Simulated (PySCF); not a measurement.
```xyz
15
charge 0, multiplicity 1
O     2.3811    1.4747   -1.1221
C     2.5727    0.3779   -0.6676
N     1.6540   -0.4525   -0.1174
C     0.2887   -0.2170    0.0400
C    -0.5895   -1.0765    0.5928
C    -1.9482   -0.4611    0.5804
C    -1.7019    0.8656   -0.0588
C    -0.4060    0.9931   -0.3656
H     3.5773   -0.0904   -0.6517
H     1.9702   -1.3494    0.2231
H    -0.3843   -2.0536    0.9895
H    -2.3586   -0.3540    1.5869
H    -2.6628   -1.0579    0.0094
H    -2.4817    1.5840   -0.2289
H     0.0846    1.8251   -0.8320
```

Work out the structure from the coordinates.

It has 15 atoms: 6 carbon, 7 hydrogen, 1 nitrogen and 1 oxygen (C₆H₇NO). SMILES: `O=CNC1=CCC=C1`. Independent rings (smallest set): 1 of 5 members. Among its groups: amide, alkene. The point group is Cs. Coordination: 5 C trigonal planar; 1 N trigonal planar; 1 C tetrahedral.

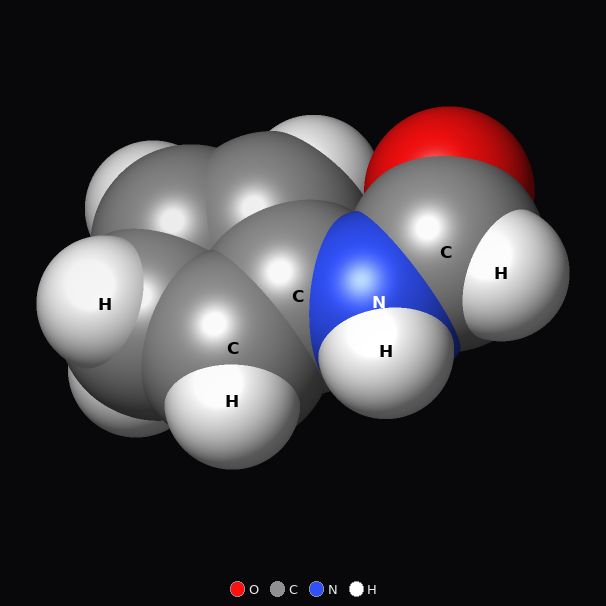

Source: calculation with PySCF.

Cost: the PBE0/pcSseg-1 NMR shielding run behind this (15 atoms in its input) took 28 s of wall time on one thread of Intel Xeon Platinum 8488C, with a peak memory of 0.77 GiB. The host was shared with other jobs, which can slow a run.
